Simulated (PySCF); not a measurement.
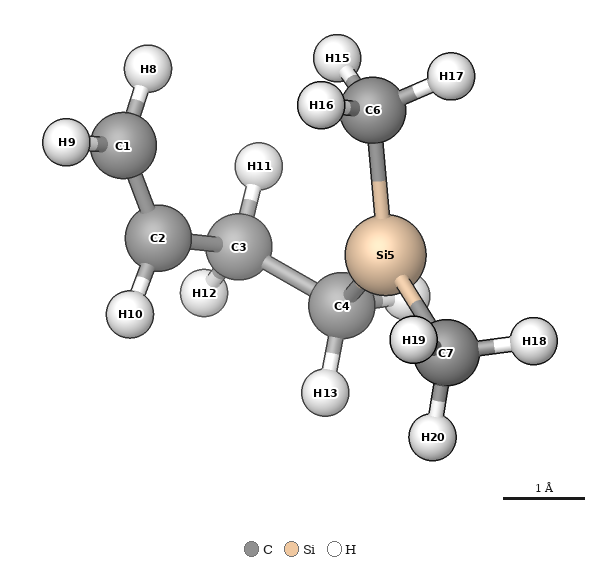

Figure 1. The input geometry (ball-and-stick view, seen at a tilt; atoms are numbered from 1 in the order of the input). Bond lengths as drawn: C–C 1.32 to 1.55 Å, C–H 1.08 to 1.10 Å and C–Si 1.88 to 1.89 Å.

# NMR shielding calculation, with input and output: C$_{6}$H$_{13}$Si (charge +1)

- system: C$_{6}$H$_{13}$Si, charge +1
- method: GIAO PBE0/pcSseg-1 NMR shielding, non-relativistic, gas phase (PySCF 2.14.0)

The geometry comes from this level: GFN2-xTB, NEB image 2 of 0 to 8. It belongs to a series of runs on one base structure; here: NEB image 2 of 0 to 8. Figures and captions count atoms from 1; the log counts them from 0 in places.

Input:
```
{"job": {"kind": "nmr", "xc": "PBE0", "basis": "pcSseg-1", "pop": false}, "charge": 1, "multiplicity": 1}
C      2.173700    -1.109800     0.538900
C      1.915800     0.129600     0.160000
C      1.459900     0.509300    -1.215000
C      0.057700     1.154800    -1.147400
Si    -1.094200     0.195900     0.011900
C     -1.075200    -1.675800     0.200700
C     -2.352600     1.130200     1.055300
H      2.119000    -1.936300    -0.151000
H      2.485700    -1.348900     1.539900
H      2.017700     0.949100     0.858900
H      1.446400    -0.370200    -1.859200
H      2.154700     1.229400    -1.650700
H      0.156400     2.182900    -0.782100
H     -0.358100     1.229700    -2.155600
H     -0.328100    -2.154600    -0.430000
H     -0.852200    -1.950500     1.232400
H     -2.044400    -2.110400    -0.042600
H     -3.355500     1.012800     0.647000
H     -2.381800     0.744200     2.073800
H     -2.150000     2.199000     1.111700
```

The first line tells a small driver script what to run in PySCF; the rest is the geometry in Å.

Hardware: 1 CPU thread, shared host.

Run as:
```bash
OMP_NUM_THREADS=1 python <driver script> task.json out
```

What the program printed:
```
coarse grid: 16200 points
cycle   1  E = -525.0991192081  dE =  6.899e-01  |g| = 5.250e-01  |ddm| = 3.809e+00
cycle   2  E = -525.0836189633  dE =  1.550e-02  |g| = 5.787e-01  |ddm| = 1.148e+00
cycle   3  E = -525.1754018347  dE = -9.178e-02  |g| = 4.869e-02  |ddm| = 6.280e-01
cycle   4  E = -525.1756861061  dE = -2.843e-04  |g| = 3.805e-02  |ddm| = 7.450e-02
cycle   5  E = -525.1760568309  dE = -3.707e-04  |g| = 7.109e-03  |ddm| = 3.401e-02
cycle   6  E = -525.1760688980  dE = -1.207e-05  |g| = 2.016e-03  |ddm| = 6.987e-03
cycle   7  E = -525.1760699373  dE = -1.039e-06  |g| = 2.864e-04  |ddm| = 1.891e-03
final grid: 149016 points
cycle   8  E = -525.2180487749  dE = -3.812e-05  |g| = 8.845e-03  |ddm| = 2.611e-02
cycle   9  E = -525.2180459565  dE =  2.818e-06  |g| = 9.536e-03  |ddm| = 1.397e-02
cycle  10  E = -525.2180691922  dE = -2.324e-05  |g| = 4.510e-04  |ddm| = 7.281e-03
cycle  11  E = -525.2180692216  dE = -2.936e-08  |g| = 2.560e-04  |ddm| = 5.918e-04
cycle  12  E = -525.2180692378  dE = -1.622e-08  |g| = 6.562e-05  |ddm| = 2.434e-04
cycle  13  E = -525.2180692389  dE = -1.046e-09  |g| = 1.736e-05  |ddm| = 7.643e-05
cycle  14  E = -525.2180692389  dE = -7.731e-11  |g| = 3.063e-06  |ddm| = 1.892e-05
```

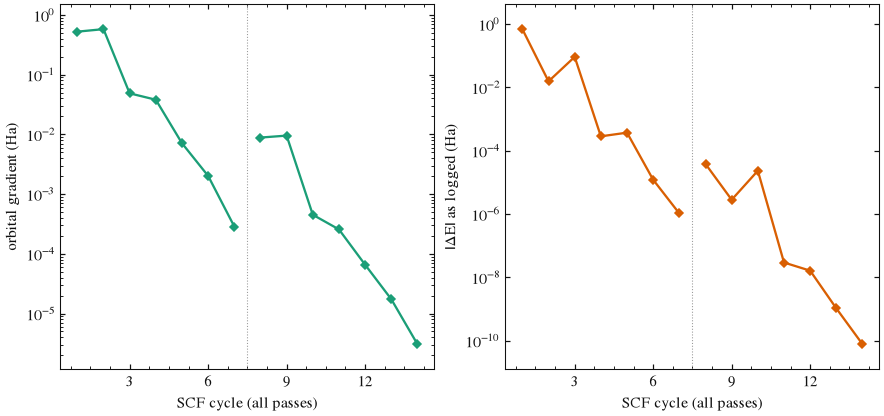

Figure 2. Convergence of the self-consistent field: orbital gradient and size of the energy change against the SCF cycle. The dotted line marks the change from a coarse to the final integration grid. The first 7 cycles use a coarse grid, the final grid takes over at cycle 8, and the field converges after 14 cycles in all.

```
converged SCF energy = -525.2180692389

GIAO shielding tensors (ppm)
atom      isotropic    diamagn.    paramagn.     s11        s22        s33       span
  0 C       47.477     255.822    -208.344    -67.485     49.791    160.125    227.611
  1 C       42.381     263.982    -221.600    -79.974     48.497    158.622    238.597
  2 C      153.472     249.719     -96.247    143.749    150.281    166.386     22.637
  3 C      144.652     259.659    -115.007    112.385    152.990    168.580     56.196
  4 Si     -60.631     883.079    -943.710   -258.981   -186.524    263.612    522.593
  5 C      164.662     258.952     -94.290    133.843    174.325    185.817     51.974
  6 C      166.714     257.418     -90.703    134.724    174.236    191.183     56.458
  7 H       25.480      31.699      -6.219     20.884     26.307     29.249      8.365
  8 H       25.555      30.150      -4.594     22.311     25.599     28.755      6.444
  9 H       25.408      34.098      -8.690     22.343     25.759     28.123      5.780
 10 H       28.799      32.449      -3.650     26.549     27.267     32.579      6.030
 11 H       28.593      29.343      -0.750     24.473     26.380     34.926     10.453
 12 H       28.312      32.729      -4.416     24.580     28.004     32.352      7.772
 13 H       29.159      30.809      -1.650     24.848     27.212     35.418     10.569
 14 H       29.177      33.612      -4.434     24.978     28.667     33.887      8.909
 15 H       29.605      31.724      -2.119     26.251     27.621     34.944      8.693
 16 H       29.855      29.045       0.810     25.483     26.951     37.132     11.650
 17 H       29.946      27.496       2.450     26.010     26.857     36.972     10.962
 18 H       29.601      29.961      -0.360     25.719     27.491     35.594      9.876
 19 H       29.238      30.156      -0.918     25.106     27.778     34.829      9.722
```

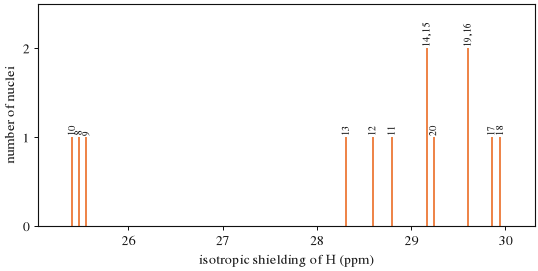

Figure 3. Isotropic shieldings of the hydrogen nuclei in this fixed geometry, labelled by atom number; shielding grows to the right, so chemical shift grows to the left. The least shielded is H10 (25.4 ppm), the most shielded H18 (29.9 ppm).

Results in brief:

- outcome: converged
- total energy: −525.218069 hartree
- HOMO: −11.78 eV
- LUMO: −7.38 eV
- isotropic shielding, C: 42.4 to 166.7 ppm
- isotropic shielding, Si: −60.6 ppm
- isotropic shielding, H: 25.4 to 29.9 ppm
- wall time: 26 s
- peak memory: 0.92 GiB

Hardware: one thread of Intel Xeon Platinum 8488C. The machine was shared with other jobs.
